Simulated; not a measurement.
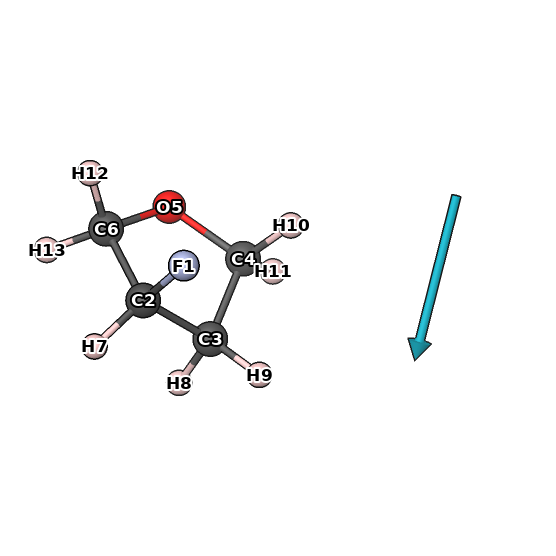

The arrow beside the molecule shows the direction of the dipole moment, from the negative to the positive end (its length means nothing). Computed geometry: PBE-D4/def2-SVP optimisation. No frequency run is at hand to confirm it as a minimum. Level of theory: RKS PBE-D4/def2-SVP.

How large is the dipole moment?

1.80 D; it points from the side of H12 to the side of H8 (the outermost atoms at the two ends).

Cost: a run of the calculation behind this (13 atoms in its input) needed 9 s on 4 threads of AMD EPYC 7R43. The host was shared, and the program was a development build.
